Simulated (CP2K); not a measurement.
# The network of 70SiO₂–30Na₂O (mol %) glass

A 70SiO₂–30Na₂O (mol %) glass at 2.45 g/cm³. 90 atoms were melted at 4000 K with the pair potential of Pedone and co-workers (2006) and cooled to 300 K at 60 K/ps. After that cell and atoms were relaxed with PBE in CP2K.

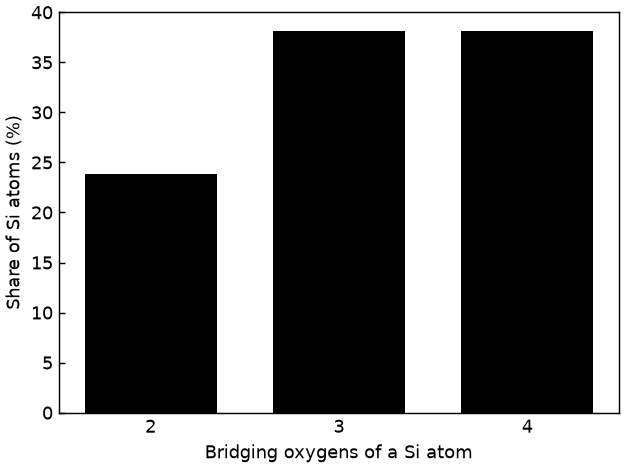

All 21 Si atoms have four oxygen neighbours. Bonds to Na aren't counted here. An oxygen bridges where it is bound to two or more Si atoms: 33 of the 51 oxygens do, 18 hang on one such atom. On average a Si atom has 3.14 bridging oxygens. The composition alone fixes this mean: with 51 oxygens for 21 fourfold Si atoms and no oxygen left over, it has to be 8 − 2 × 51/21 = 3.14. The spread about it is the melt's doing. Neighbouring units (each a Si atom with its oxygens) share one corner each, never an edge.

Unless a measurement is named, the values are calculated.

Run time: 32 min on 4 MPI ranks of Arm Neoverse V2, shared host (CP2K, relaxation, PBE, Na6Si7O17, 90 atoms, k-mesh 1×1×1, basis DZVP-MOLOPT-SR-GTH).
